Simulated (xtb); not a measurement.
## Geometry relaxation, with input and output: B₂SiNH₇O (part 1 of 5)

B₂SiNH₇O, SMILES BB(O)N[SiH3], computed with GFN2-xTB (xtb 6.7.1).

The geometry: force field.

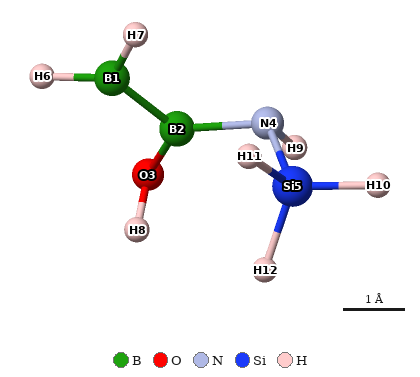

Figure 1. The structure as given in the input (ball-and-stick view, seen at a tilt; atoms are numbered from 1 in the order of the input).

## The input (mol.xyz)
```
12
start
B     -0.078800     1.559800     1.220000
B     -0.798700     0.254100     0.498700
O     -1.690300    -0.615000     1.279200
N     -0.557400     0.023600    -1.001600
Si     0.986600    -0.722000    -1.290300
H     -0.301600     1.831900     2.355700
H      0.555900     2.348900     0.568800
H     -1.013000    -1.301300     1.634900
H     -1.324100    -0.698100    -1.232000
H      1.142500    -1.027100    -2.677100
H      2.023200     0.235700    -0.849900
H      1.132600    -1.945700    -0.472500
```

Launched with:
```bash
xtb mol.xyz --gfn 2 --opt sloppy > out.txt
```

## Output
```
* xtb version 6.7.1
   ID    Z sym.   atoms
    1    5 B      1, 2
    2    8 O      3
    3    7 N      4
    4   14 Si     5
    5    1 H      6-12

           -------------------------------------------------
          |                Calculation Setup                |
           -------------------------------------------------

          program call               : xtb mol.xyz --gfn 2 --opt sloppy
          coordinate file            : mol.xyz
          omp threads                :                     1

           -------------------------------------------------
          |                 G F N 2 - x T B                 |
           -------------------------------------------------

      * Hamiltonian:
        H0-scaling (s, p, d)           1.850000    2.230000    2.230000
        zeta-weighting                 0.500000
      * Dispersion:
        s8                             2.700000
        a1                             0.520000
        a2                             5.000000
        s9                             5.000000
      * Repulsion:
        kExp                           1.500000    1.000000
        rExp                           1.000000
      * Coulomb:
        alpha                          2.000000
        third order                    shell-resolved
        anisotropic                    true
        a3                             3.000000
        a5                             4.000000
        cn-shift                       1.200000
        cn-exp                         4.000000
        max-rad                        5.000000

          ...................................................
          :                      SETUP                      :
          :.................................................:
          :  # basis functions                  33          :
          :  # atomic orbitals                  32          :
          :  # shells                           18          :
          :  # electrons                        28          :
          :  max. iterations                   250          :
          :  Hamiltonian                  GFN2-xTB          :
          :  restarted?                      false          :
          :  GBSA solvation                  false          :
          :  PC potential                    false          :
          :  electronic temp.          300.0000000     K    :
          :  accuracy                    1.0000000          :
          :  -> integral cutoff          0.2500000E+02      :
          :  -> integral neglect         0.1000000E-07      :
          :  -> SCF convergence          0.1000000E-05 Eh   :
          :  -> wf. convergence          0.1000000E-03 e    :
          :  Broyden damping             0.4000000          :
          :  net charge                          0          :
          :  unpaired electrons                  0          :
          ...................................................

 iter      E             dE          RMSdq      gap      omega  full diag
   1    -14.6336875 -0.146337E+02  0.100E+01    2.05       0.0  T
   2    -14.8084293 -0.174742E+00  0.666E+00    1.63       1.0  T
   3    -14.7870908  0.213385E-01  0.336E+00    1.88       1.0  T
   4    -14.8490990 -0.620082E-01  0.154E+00    1.98       1.0  T
   5    -14.8578925 -0.879348E-02  0.533E-01    2.03       1.0  T
   6    -14.8579119 -0.194245E-04  0.379E-01    2.05       1.0  T
   7    -14.8581557 -0.243816E-03  0.138E-01    2.02       1.0  T
   8    -14.8581658 -0.101122E-04  0.616E-02    2.03       1.0  T
   9    -14.8581799 -0.140709E-04  0.108E-02    2.02       2.7  T
  10    -14.8581804 -0.467592E-06  0.512E-03    2.03       5.6  T
  11    -14.8581805 -0.164965E-06  0.218E-03    2.03      13.3  T
  12    -14.8581806 -0.224148E-07  0.753E-04    2.03      38.3  T
  13    -14.8581806 -0.380735E-08  0.340E-04    2.03      84.9  T

   *** convergence criteria satisfied after 13 iterations ***

         #    Occupation            Energy/Eh            Energy/eV
      -------------------------------------------------------------
         1        2.0000           -0.7295947             -19.8533
       ...           ...                  ...                  ...
         8        2.0000           -0.4633840             -12.6093
         9        2.0000           -0.4412086             -12.0059
        10        2.0000           -0.4393203             -11.9545
        11        2.0000           -0.4274840             -11.6324
        12        2.0000           -0.4240979             -11.5403
        13        2.0000           -0.3976886             -10.8217
        14        2.0000           -0.3750390             -10.2053 (HOMO)
        15                         -0.3005965              -8.1796 (LUMO)
        16                         -0.1888297              -5.1383
        17                         -0.1763997              -4.8001
        18                         -0.1600723              -4.3558
        19                         -0.1465138              -3.9868
       ...                                ...                  ...
        32                          0.7871852              21.4204
      -------------------------------------------------------------
                  HL-Gap            0.0744425 Eh            2.0257 eV
             Fermi-level           -0.3378177 Eh           -9.1925 eV

 SCC (total)                   0 d,  0 h,  0 min,  0.009 sec
 SCC setup                      ...        0 min,  0.000 sec (  1.125%)
 Dispersion                     ...        0 min,  0.000 sec (  0.628%)
 classical contributions        ...        0 min,  0.000 sec (  0.234%)
 integral evaluation            ...        0 min,  0.001 sec ( 12.744%)
 iterations                     ...        0 min,  0.005 sec ( 53.858%)
 molecular gradient             ...        0 min,  0.003 sec ( 30.182%)
 printout                       ...        0 min,  0.000 sec (  1.094%)

         :::::::::::::::::::::::::::::::::::::::::::::::::::::
         ::                     SUMMARY                     ::
         :::::::::::::::::::::::::::::::::::::::::::::::::::::
         :: total energy             -14.757055929640 Eh    ::
         :: gradient norm              0.122526466014 Eh/a0 ::
         :: HOMO-LUMO gap              2.025682903050 eV    ::
         ::.................................................::
         :: SCC energy               -14.858169453168 Eh    ::
         :: -> isotropic ES            0.085916725710 Eh    ::
         :: -> anisotropic ES          0.009101678232 Eh    ::
         :: -> anisotropic XC         -0.000479339165 Eh    ::
         :: -> dispersion             -0.006806118111 Eh    ::
         :: repulsion energy           0.101113523528 Eh    ::
         :: add. restraining           0.000000000000 Eh    ::
         :: total charge              -0.000000000000 e     ::
         :::::::::::::::::::::::::::::::::::::::::::::::::::::

      -----------------------------------------------------------
     |                   =====================                   |
     |                        A N C O P T                        |
     |                   =====================                   |
     |               Approximate Normal Coordinate               |
     |                Rational Function Optimizer                |
      -----------------------------------------------------------
      -----------------------------------------------------------
     |                   =====================                   |
     |                        A N C O P T                        |
     |                   =====================                   |
     |               Approximate Normal Coordinate               |
     |                Rational Function Optimizer                |
      -----------------------------------------------------------

          ...................................................
          :                      SETUP                      :
          :.................................................:
          :   optimization level            sloppy          :
          :   max. optcycles                   200          :
          :   ANC micro-cycles                  20          :
          :   degrees of freedom                30          :
          :.................................................:
          :   RF solver                   davidson          :
          :   write xtbopt.log                true          :
          :   linear?                        false          :
          :   energy convergence         0.1000000E-03 Eh   :
          :   grad. convergence          0.6000000E-02 Eh/α :
          :   maxmium RF displ.          1.0000000          :
          :   Hlow (freq-cutoff)         0.1000000E-01      :
          :   Hmax (freq-cutoff)         5.0000000          :
          :   S6 in model hess.         20.0000000          :
          ...................................................

generating ANC from exact Hessian ...
Using Lindh-Hessian (1995)
 Shifting diagonal of input Hessian by    9.2232007534720512E-003
 Lowest  eigenvalues of input Hessian
    0.000000    0.000000    0.000000    0.000000    0.000000    0.000000
    0.010000    0.010690    0.011266    0.012982    0.015007    0.020139
    0.022001    0.028804    0.030555    0.035525    0.036458    0.041020
 Highest eigenvalues
    0.775743    0.818434    0.992357    1.045331    1.152264    1.276622

........................................................................
.............................. CYCLE    1 ..............................
........................................................................

 iter      E             dE          RMSdq      gap      omega  full diag
   1    -14.8581806 -0.148582E+02  0.857E-05    2.03       0.0  T
   2    -14.8581806 -0.300329E-10  0.412E-05    2.03     700.8  T
   3    -14.8581806 -0.314770E-11  0.256E-05    2.03    1129.5  T
     SCC iter.                  ...        0 min,  0.001 sec
     gradient                   ...        0 min,  0.003 sec
 * total energy  :   -14.7570559 Eh     change       -0.1108537E-08 Eh
   gradient norm :     0.1225245 Eh/α   predicted     0.0000000E+00 (-100.00%)
   displ. norm   :     0.3394052 α      lambda       -0.2581542E-01
   maximum displ.:     0.1278401 α      in ANC's #7, #18, #13, ...

........................................................................
.............................. CYCLE    2 ..............................
........................................................................

 iter      E             dE          RMSdq      gap      omega  full diag
   1    -14.8900290 -0.148900E+02  0.822E-01    2.16       0.0  T
   2    -14.8900890 -0.599543E-04  0.504E-01    2.16       1.0  T
   3    -14.8900420  0.469602E-04  0.943E-02    2.15       1.0  T
   4    -14.8901087 -0.666785E-04  0.508E-02    2.16       1.0  T
   5    -14.8901109 -0.217685E-05  0.276E-02    2.16       1.0  T
   6    -14.8901111 -0.246149E-06  0.143E-02    2.16       2.0  T
   7    -14.8901114 -0.306883E-06  0.328E-03    2.16       8.8  T
   8    -14.8901114 -0.827871E-08  0.172E-03    2.16      16.8  T
   9    -14.8901114 -0.236308E-08  0.425E-04    2.16      67.9  T
  10    -14.8901114 -0.185151E-09  0.169E-04    2.16     171.0  T
     SCC iter.                  ...        0 min,  0.003 sec
     gradient                   ...        0 min,  0.003 sec
 * total energy  :   -14.7750626 Eh     change       -0.1800670E-01 Eh
   gradient norm :     0.0602773 Eh/α   predicted    -0.1439463E-01 ( -20.06%)
   displ. norm   :     0.4004719 α      lambda       -0.1267833E-01
   maximum displ.:     0.2364725 α      in ANC's #4, #7, #5, ...

........................................................................
.............................. CYCLE    3 ..............................
........................................................................

 iter      E             dE          RMSdq      gap      omega  full diag
   1    -14.9153574 -0.149154E+02  0.105E+00    2.18       0.0  T
   2    -14.9155044 -0.146950E-03  0.658E-01    2.22       1.0  T
   3    -14.9152758  0.228590E-03  0.165E-01    2.18       1.0  T
   4    -14.9155559 -0.280137E-03  0.597E-02    2.21       1.0  T
   5    -14.9155620 -0.603724E-05  0.353E-02    2.22       1.0  T
   6    -14.9155620 -0.371554E-07  0.130E-02    2.21       2.2  T
   7    -14.9155624 -0.387400E-06  0.293E-03    2.21       9.9  T
   8    -14.9155624 -0.780641E-08  0.132E-03    2.21      21.8  T
   9    -14.9155624 -0.123552E-08  0.362E-04    2.21      79.6  T
  10    -14.9155624 -0.192459E-09  0.251E-04    2.21     114.9  T
     SCC iter.                  ...        0 min,  0.003 sec
     gradient                   ...        0 min,  0.003 sec
 * total energy  :   -14.7794298 Eh     change       -0.4367206E-02 Eh
   gradient norm :     0.0311609 Eh/α   predicted    -0.7355825E-02 (  68.43%)
   displ. norm   :     0.4569982 α      lambda       -0.6879172E-02
   maximum displ.:     0.3116361 α      in ANC's #4, #7, #10, ...

........................................................................
.............................. CYCLE    4 ..............................
........................................................................

 iter      E             dE          RMSdq      gap      omega  full diag
   1    -14.9161095 -0.149161E+02  0.957E-01    2.22       0.0  T
   2    -14.9161432 -0.337418E-04  0.600E-01    2.22       1.0  T
   3    -14.9161572 -0.139788E-04  0.503E-02    2.23       1.0  T
   4    -14.9161605 -0.327609E-05  0.288E-02    2.22       1.0  T
   5    -14.9161619 -0.146659E-05  0.122E-02    2.22       2.4  T
   6    -14.9161625 -0.576439E-06  0.512E-03    2.22       5.6  T
   7    -14.9161625 -0.127927E-08  0.242E-03    2.22      11.9  T
   8    -14.9161625 -0.492899E-08  0.865E-04    2.22      33.4  T
   9    -14.9161625 -0.100210E-08  0.342E-04    2.22      84.5  T
     SCC iter.                  ...        0 min,  0.003 sec
     gradient                   ...        0 min,  0.003 sec
 * total energy  :   -14.7828371 Eh     change       -0.3407284E-02 Eh
   gradient norm :     0.0323050 Eh/α   predicted    -0.4157942E-02 (  22.03%)
   displ. norm   :     0.3902070 α      lambda       -0.3425018E-02
   maximum displ.:     0.3324265 α      in ANC's #4, #1, #3, ...

........................................................................
.............................. CYCLE    5 ..............................
........................................................................

 iter      E             dE          RMSdq      gap      omega  full diag
   1    -14.9104396 -0.149104E+02  0.491E-01    2.24       0.0  T
   2    -14.9104482 -0.851720E-05  0.311E-01    2.24       1.0  T
   3    -14.9104446  0.356186E-05  0.403E-02    2.24       1.0  T
   4    -14.9104510 -0.639947E-05  0.262E-02    2.24       1.1  T
   5    -14.9104519 -0.904894E-06  0.573E-03    2.24       5.0  T
   6    -14.9104522 -0.346880E-06  0.425E-03    2.24       6.8  T
   7    -14.9104523 -0.107603E-07  0.211E-03    2.24      13.7  T
   8    -14.9104523 -0.240062E-08  0.716E-04    2.24      40.3  T
   9    -14.9104523 -0.499483E-09  0.169E-04    2.24     171.0  T
     SCC iter.                  ...        0 min,  0.003 sec
     gradient                   ...        0 min,  0.003 sec
 * total energy  :   -14.7852784 Eh     change       -0.2441316E-02 Eh
   gradient norm :     0.0304682 Eh/α   predicted    -0.1973251E-02 ( -19.17%)
   displ. norm   :     0.5158186 α      lambda       -0.3646937E-02
   maximum displ.:     0.3968835 α      in ANC's #4, #1, #3, ...

........................................................................
.............................. CYCLE    6 ..............................
........................................................................

 iter      E             dE          RMSdq      gap      omega  full diag
   1    -14.9124918 -0.149125E+02  0.638E-01    2.28       0.0  T
   2    -14.9125099 -0.181289E-04  0.410E-01    2.27       1.0  T
   3    -14.9124872  0.227200E-04  0.616E-02    2.27       1.0  T
   4    -14.9125056 -0.184075E-04  0.538E-02    2.27       1.0  T
   5    -14.9125187 -0.130348E-04  0.126E-02    2.27       2.3  T
   6    -14.9125187 -0.488002E-07  0.431E-03    2.27       6.7  T
   7    -14.9125187 -0.207492E-07  0.183E-03    2.27      15.8  T
   8    -14.9125187 -0.337982E-08  0.881E-04    2.27      32.8  T
   9    -14.9125187 -0.975524E-09  0.173E-04    2.27     166.9  T
     SCC iter.                  ...        0 min,  0.003 sec
     gradient                   ...        0 min,  0.003 sec
 * total energy  :   -14.7879858 Eh     change       -0.2707340E-02 Eh
   gradient norm :     0.0208507 Eh/α   predicted    -0.2308634E-02 ( -14.73%)
   displ. norm   :     0.6480359 α      lambda       -0.3794803E-02
   maximum displ.:     0.5301677 α      in ANC's #4, #1, #3, ...
```

Cost: the xtb run behind this (12 atoms in its input) needed 0.25 s of wall time on one thread of Intel Xeon Platinum 8259CL (Skylake/Cascade Lake). The host was shared with other jobs.
